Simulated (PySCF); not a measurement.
C$_{4}$H$_{6}$O$_{3}$S

| atom | x (Å) | y (Å) | z (Å) |
| --- | --- | --- | --- |
| C | -2.5018 | -0.7740 | 0.3704 |
| O | -1.2457 | -0.2032 | 0.6393 |
| C | -0.4060 | -0.2144 | -0.3486 |
| S | -0.7705 | -0.6460 | -1.8726 |
| C | 1.0513 | 0.3203 | -0.2178 |
| C | 2.0149 | -0.6460 | 0.3539 |
| O | 1.9494 | -1.1316 | 1.4795 |
| O | 3.0822 | -0.8575 | -0.4718 |
| H | -2.8899 | -0.0782 | -0.4344 |
| H | -2.9554 | -0.8048 | 1.3620 |
| H | -2.5837 | -1.7669 | -0.0862 |
| H | 0.9354 | 1.1440 | 0.5702 |
| H | 1.6119 | 0.6130 | -1.0767 |
| H | 3.6669 | -1.4726 | 0.0291 |

Geometry: GFN2-xTB, MD frame at 250 fs, 600 K.

The calculation used PBE0/pcSseg-1, SCF density, gas phase, non-relativistic (PySCF 2.14.0).

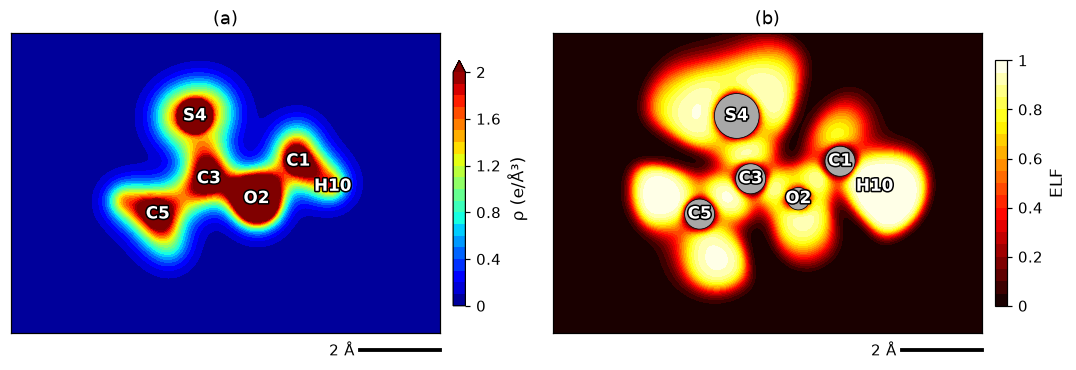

Figure 1. (a) total electron density; (b) ELF on the plane of atoms C1, O2 and C3. Grey discs cover the atomic cores in the ELF map.

What do the fields say about this system?

Answer.
- The section cuts through C, O, S and H sites.
- C–S (1.63 Å): ρ is about 1.6 e/Å³ halfway; the ELF peaks at about 0.90 between the atoms: localised, covalent bonding.
- C–O (1.30 Å): ρ is about 2.7 e/Å³ halfway; the ELF peaks at about 0.90 between the atoms (a polar covalent bond).
- C–C (1.56 Å): the density is about 1.6 e/Å³ at the midpoint; the ELF peaks at about 0.95 between the atoms (a shared electron pair).
- The ELF also peaks beside O2 and S4, away from the bonds: lone-pair regions.

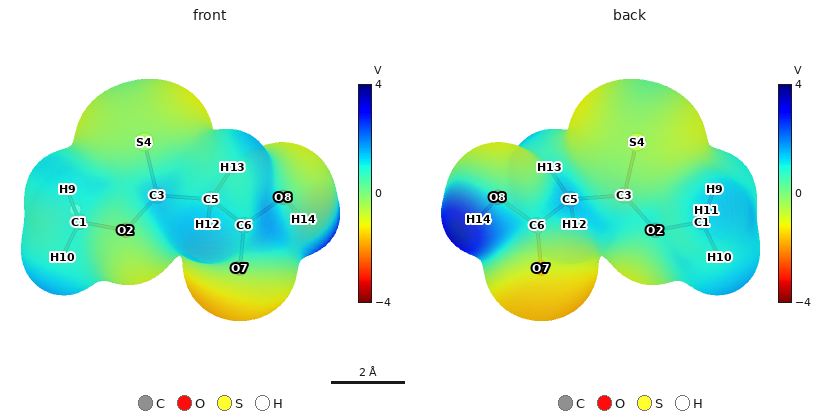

Figure 2. The electrostatic potential painted on the density surface at 0.004 e/bohr³, seen from the front and from behind; the colour scale runs from red (negative) to blue (positive).

Describe the electrostatic potential map.

Answer. The most negative region (about −1.8 V) lies over O7, the most positive (about +3.4 V) over H14. O7 is a likely acceptor of a hydrogen bond.

How polar is the molecule by this calculation?

Answer. Its dipole moment is 0.90 D.

Cost: the PBE0/pcSseg-1 NMR shielding run behind this (14 atoms in its input) took 23 s on one thread of Arm Neoverse V2, with a peak memory of 0.74 GiB. The host was shared, so the time is rough.
